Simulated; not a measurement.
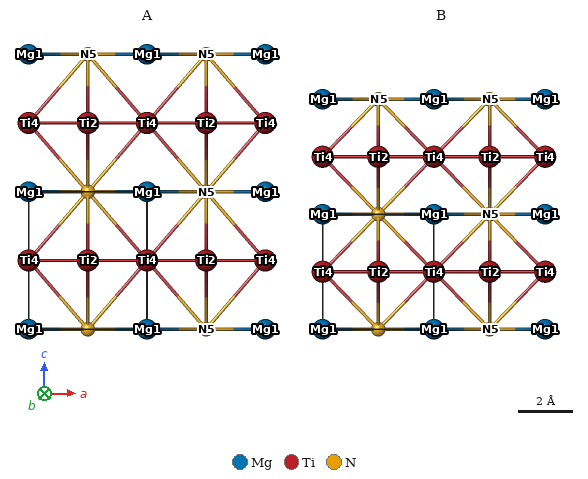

Two geometries of a crystal of MgTi$_{3}$N (a generated structure, set up in P4/mmm) (coarse preliminary run), drawn at one scale. One is the start of a relaxation, the other its converged end. A ball-and-stick model of the cell of the calculation, repeated 2 × 1 × 2 with one cell outlined, seen along the b axis.

The calculation used DFT PBE, scalar-relativistic, plane waves, PAW. Settings: plane-wave cutoff 420 eV; k-point mesh 4 × 4 × 4; occupations gaussian; smearing width 0.1 eV; collinear spin; cell and atoms relaxed; force threshold 0.04 eV/Å; at most 70 steps.

Q: Which of the two is the end point?

A: Structure A is the relaxed one. The atoms keep their places relative to the cell (all moves are under 0.005 Å). The volume changes by +35.2 %, with a = b 4.169 → 4.434 Å (+6.3 %), c 4.309 → 5.152 Å (+19.6 %). Some distances before and after: Mg–Ti 2.155 → 2.576 Å, N–Ti 2.998 → 3.399 Å, Mg–Ti 2.998 → 3.399 Å, Ti–Ti 2.948 → 3.135 Å. The space group stays P4/mmm (No. 123). After 6 accepted moves (8 points after the start) the energy has fallen by 363 meV per atom. All forces vanish by symmetry, so only the cell relaxes. Pressure: 24.66 GPa at the start and 0.05 GPa at the end. The SCF was repeated twice at an unchanged geometry on a basis and grid sized afresh for the cell, which shifted the energy by 21.0 meV per atom at most. The program noted that the starting moments weren't kept. The run may lie on a higher electronic state than the lowest, so the end point isn't shown to be the ground-state structure.

Limits of the set-up: the k-point mesh is coarse for a cell with partly filled bands.

Cost: the PBE cell relaxation behind this (5 atoms in its input) needed 4.1 min on one thread of Intel Xeon at 2.7 GHz, with a peak memory of 0.5 GiB. Command: `dft run input.yaml --threads 1 --pin off --max-ram 2560MiB --backend cpu --events-out ev --progress --plain --runs-dir out`. The host was shared, and the program was a development build.
